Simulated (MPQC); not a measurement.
**One shape, several levels: SiH2F2 (SiF2H2)**

Aim: a comparison of 5 runs (HF/STO-3G, HF/3-21G, HF/def2-SVP, PBE/STO-3G, PBE0/def2-SVP) of SiH2F2 (SiF2H2). 

The calculation is run with MPQC 2.3.1.

### 1 The system as given

SiH2F2 has 5 atoms, charge 0, and is taken as a singlet. SMILES: `[H][Si]([H])(F)F`. The coordinates come from a GFN2-xTB relaxation.

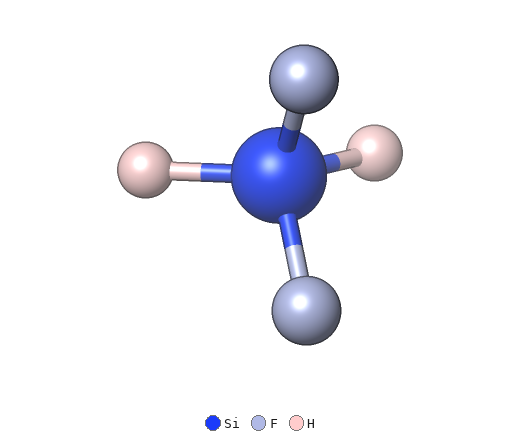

Viewed from a chosen angle; silicon blue, fluorine light blue, hydrogen pink.

### 2 Energy and gradient at HF/STO-3G (run 1)

job.in reads:

```
% F2H2Si
molecule<Molecule>: (
   symmetry = c1
   unit = angstrom
   { atoms geometry } = {
      Si [ -0.091360     0.000560    -0.064290 ]
      F  [ 0.009240    -0.018840     1.526500 ]
      F  [ 1.436020     0.010630    -0.519740 ]
      H  [ -0.680140     1.257800    -0.455540 ]
      H  [ -0.673740    -1.250150    -0.486920 ]
   }
)
basis<GaussianBasisSet>: (
   name = "STO-3G"
   molecule = $:molecule
   basisdir = "."
   puream = yes
)
mpqc: (
   checkpoint = no
   savestate = no
   restart = no
   do_energy = yes
   do_gradient = yes
   optimize = no
   mole<CLHF>: (
      molecule = $:molecule
      basis = $:basis
      total_charge = 0
      memory = 1000000000
      print_evals = yes
      print_npa = yes
      maxiter = 120
      value_accuracy = 1e-08
      guess_wavefunction<CLHF>: (
         molecule = $:molecule
         total_charge = 0
         memory = 1000000000
         value_accuracy = 1e-3
         basis<GaussianBasisSet>: (
            name = "MINI (Huzinaga)"
            molecule = $:molecule
         )
      )
   )
)
```

The basis set STO-3G is read from a file made from the Basis Set Exchange's data (not shown).

The run is started by

```
$ mpqc job.in > job.out
```

The log of the run:

```text
MPQC: Massively Parallel Quantum Chemistry
[...]
      CLSCF::init: total charge = 0
[...]
      nbasis = 21
[...]
      iter     1 energy = -485.5386982228 delta = 5.08835e-01
[...]
  LUMO is    18   A =   0.471080
  total scf energy = -482.8681796618
[...]
Value of the MolecularEnergy: -482.8681796618
  Gradient of the MolecularEnergy:
      1    0.0016024155
      2    0.0002145692
      3    0.0007077286
      4    0.0042010626
      5    0.0002298912
      6   -0.0163667039
      7   -0.0139954370
      8   -0.0001337536
      9    0.0097221087
     10    0.0041359776
     11    0.0148685439
     12    0.0032035720
[...]
      symmetry = c1
[...]
```

Run time: 0.22 s. Hardware: 1 thread of Arm Neoverse V2, shared host.

### 3 Energy and forces at HF/3-21G (run 2)

run.in reads:

```
% F2H2Si
molecule<Molecule>: (
  symmetry = c1
  unit = angstrom
  { atoms geometry } = {
    Si [ -0.091360 0.000560 -0.064290 ]
    F  [ 0.009240 -0.018840 1.526500 ]
    F  [ 1.436020 0.010630 -0.519740 ]
    H  [ -0.680140 1.257800 -0.455540 ]
    H  [ -0.673740 -1.250150 -0.486920 ]
  }
)
basis<GaussianBasisSet>: (
  name = "3-21G"
  molecule = $:molecule
  basisdir = "."
  puream = yes
)
mpqc: (
  checkpoint = no
  savestate = no
  restart = no
  do_energy = yes
  do_gradient = yes
  optimize = no
  mole<CLHF>: (
    molecule = $:molecule
    basis = $:basis
    total_charge = 0
    memory = 1000000000
    print_evals = yes
    print_npa = yes
    maxiter = 120
    value_accuracy = 1e-08
    guess_wavefunction<CLHF>: (
      molecule = $:molecule
      total_charge = 0
      memory = 1000000000
      value_accuracy = 1e-3
      basis<GaussianBasisSet>: (
        name = "3-21G"
        molecule = $:molecule
      )
    )
  )
)
```

The basis set 3-21G is read from a file made from the Basis Set Exchange's data (not shown).

The run is started by

```
$ mpqc run.in > run.out
```

The log of the run:

```text
MPQC: Massively Parallel Quantum Chemistry
[...]
      CLSCF::init: total charge = 0
[...]
      nbasis = 35
[...]
      iter     1 energy = -482.9637182354 delta = 2.48226e-01
[...]
  LUMO is    18   A =   0.163373
  total scf energy = -486.4701391302
[...]
Value of the MolecularEnergy: -486.4701391302
  Gradient of the MolecularEnergy:
      1    0.0010543662
      2    0.0001744808
      3    0.0003546335
      4    0.0028034657
      5    0.0003314084
      6   -0.0247158301
      7   -0.0223230823
      8   -0.0001769605
      9    0.0112954432
     10    0.0093133090
     11   -0.0045068765
     12    0.0065207135
[...]
      symmetry = c1
[...]
```

Run time: 0.42 s. Hardware: 1 thread of Arm Neoverse V2, shared host.

Run 3 isn't shown in full; the table further down has it.

### 4 Energy and gradient at PBE/STO-3G (run 4)

input.in reads:

```
% F2H2Si
molecule<Molecule>: (
    symmetry = c1
    unit = bohr
    { atoms geometry } = {
        Si [ -0.17264538     0.00105825    -0.12149049 ]
        F  [ 0.01746107    -0.03560244     2.88466693 ]
        F  [ 2.71368451     0.02008779    -0.98216626 ]
        H  [ -1.28527833     2.37689752    -0.86084584 ]
        H  [ -1.27318408    -2.36244111    -0.92014544 ]
    }
)
basis<GaussianBasisSet>: (
    name = "STO-3G"
    molecule = $:molecule
    basisdir = "."
    puream = yes
)
mpqc: (
    checkpoint = no
    savestate = no
    restart = no
    do_energy = yes
    do_gradient = yes
    optimize = no
    mole<CLKS>: (
        molecule = $:molecule
        basis = $:basis
        total_charge = 0
        memory = 1000000000
        print_evals = yes
        print_npa = yes
        maxiter = 120
        value_accuracy = 1e-08
        functional<StdDenFunctional>: ( name = "PBE" )
        integrator<RadialAngularIntegrator>: ( grid = xfine )
        guess_wavefunction<CLHF>: (
            molecule = $:molecule
            total_charge = 0
            memory = 1000000000
            value_accuracy = 1e-3
            basis<GaussianBasisSet>: (
                name = "MINI (Huzinaga)"
                molecule = $:molecule
            )
        )
    )
)
```

The basis set STO-3G is read from a file made from the Basis Set Exchange's data (not shown).

The run is started by

```
$ mpqc -o input.out input.in
```

The log of the run:

```text
MPQC: Massively Parallel Quantum Chemistry
[...]
      CLSCF::init: total charge = 0
[...]
      nbasis = 21
[...]
      iter     1 energy = -485.5386982415 delta = 5.08835e-01
[...]
  Integrated electron density error = 0.001845856037
  iter     1 energy = -483.6801274401 delta = 5.32149e-01
  Integrated electron density error = 0.001404782324
  iter     2 energy = -483.6674574080 delta = 8.52282e-02
[...]
  Integrated electron density error = -0.000002407263
  iter    10 energy = -483.7680446138 delta = 1.03589e-06
  Integrated electron density error = -0.000002407263
  iter    11 energy = -483.7680446139 delta = 1.79001e-07
  Integrated electron density error = -0.000002407263
  iter    12 energy = -483.7680446138 delta = 2.79424e-08
[...]
  LUMO is    18   A =   0.245772
  total scf energy = -483.7680446138
[...]
  Integrated electron density error = -0.000002407901
  Total Gradient:
[...]
Value of the MolecularEnergy: -483.7680446138
  Gradient of the MolecularEnergy:
      1    0.0120845216
      2    0.0001222490
      3    0.0081917807
      4    0.0031142069
      5    0.0005856450
      6   -0.0463951560
      7   -0.0424432211
      8   -0.0003092114
      9    0.0190630488
     10    0.0137103526
     11   -0.0069366084
     12    0.0095294214
[...]
        symmetry = c1
[...]
```

Run time: 4.5 s. Hardware: 1 thread of Arm Neoverse V2, shared host.

### 5 Energy and gradient at PBE0/def2-SVP (run 5)

job.in reads:

```
% emacs should use -*- KeyVal -*- mode
molecule<Molecule>: (
   symmetry = c1
   unit = angstrom
   { atoms geometry } = {
      Si [ -0.091360       0.000560      -0.064290 ]
      F  [ 0.009240      -0.018840       1.526500 ]
      F  [ 1.436020       0.010630      -0.519740 ]
      H  [ -0.680140       1.257800      -0.455540 ]
      H  [ -0.673740      -1.250150      -0.486920 ]
   }
)
basis<GaussianBasisSet>: (
   name = "def2-SVP"
   molecule = $:molecule
   basisdir = "."
   puream = yes
)
mpqc: (
   checkpoint = no
   savestate = no
   restart = no
   do_energy = yes
   do_gradient = yes
   optimize = no
   mole<CLKS>: (
      molecule = $:molecule
      basis = $:basis
      total_charge = 0
      memory = 1000000000
      print_evals = yes
      print_npa = yes
      maxiter = 120
      value_accuracy = 1e-08
      functional<SumDenFunctional>: (
         a0 = 0.25
         coefs = [ 0.75 1 ]
         funcs: [ <PBEXFunctional>: () <PBECFunctional>: () ]
      )
      integrator<RadialAngularIntegrator>: ( grid = xfine )
      guess_wavefunction<CLHF>: (
         molecule = $:molecule
         total_charge = 0
         memory = 1000000000
         value_accuracy = 1e-3
         basis<GaussianBasisSet>: (
            name = "STO-3G"
            molecule = $:molecule
         )
      )
   )
)
```

The basis set def2-SVP is read from a file made from the Basis Set Exchange's data (not shown).

The run is started by

```
$ mpqc job.in > job.out
```

The log of the run:

```text
MPQC: Massively Parallel Quantum Chemistry
[...]
      CLSCF::init: total charge = 0
[...]
      nbasis = 21
[...]
      iter     1 energy = -481.9435162126 delta = 5.15557e-01
[...]
  Integrated electron density error = -0.000555393409
  iter     1 energy = -489.3600221495 delta = 1.72824e-01
  Integrated electron density error = -0.000304008718
  iter     2 energy = -489.4528017808 delta = 4.97813e-02
[...]
  Integrated electron density error = 0.000000559069
  iter     9 energy = -489.9193868832 delta = 1.90802e-06
  Integrated electron density error = 0.000000559062
  iter    10 energy = -489.9193868834 delta = 3.18465e-07
  Integrated electron density error = 0.000000559067
  iter    11 energy = -489.9193868832 delta = 7.91287e-08
[...]
  LUMO is    18   A =   0.024729
  total scf energy = -489.9193868832
[...]
  Integrated electron density error = 0.000000555229
  Total Gradient:
[...]
Value of the MolecularEnergy: -489.9193868832
  Gradient of the MolecularEnergy:
      1   -0.0117561685
      2    0.0002475835
      3   -0.0085059318
      4    0.0055678269
      5    0.0002305495
      6   -0.0168676594
      7   -0.0139975839
      8   -0.0001451770
      9    0.0111657928
     10    0.0101845080
     11   -0.0106277771
     12    0.0070130431
[...]
        symmetry = c1
[...]
```

It took 16 s on 1 thread of Arm Neoverse V2, shared host; peak memory 0.14 GiB.

### 6 Overview of the runs

```csv
run,level,starting guess,integration grid,energy (Eh),HOMO energy (eV),LUMO energy (eV),HOMO–LUMO gap (eV),wall time
1,HF/STO-3G,MINI (Huzinaga),–,-482.868180,-10.48,12.82,23.30,0.22 s
2,HF/3-21G,3-21G,–,-486.470139,-13.91,4.45,18.36,0.42 s
3,HF/def2-SVP,STO-3G,–,-488.835893,-13.99,4.14,18.12,2.4 s
4,PBE/STO-3G,MINI (Huzinaga),xfine,-483.768045,-3.03,6.69,9.72,4.5 s
5,PBE0/def2-SVP,STO-3G,xfine,-489.919387,-10.00,0.67,10.67,16 s
```

### 7 Summary of results

| quantity | value |
| --- | --- |
| run 5: total energy | -489.91939 Eh |
| run 5: HOMO energy | -10.00 eV |
| run 5: LUMO energy | 0.67 eV |
| run 5: HOMO–LUMO gap | 10.67 eV |
| run 5: largest force on an atom | 0.921 eV/Å |

What this shows: The HOMO–LUMO gap runs from 9.72 eV (PBE/STO-3G) to 23.30 eV (HF/STO-3G). Exact exchange widens orbital gaps. Totals of different functionals can't be ranked against each other. In runs 1, 4 the basis is minimal, so the values are rough. All runs together took 23 s, the longest 16 s.
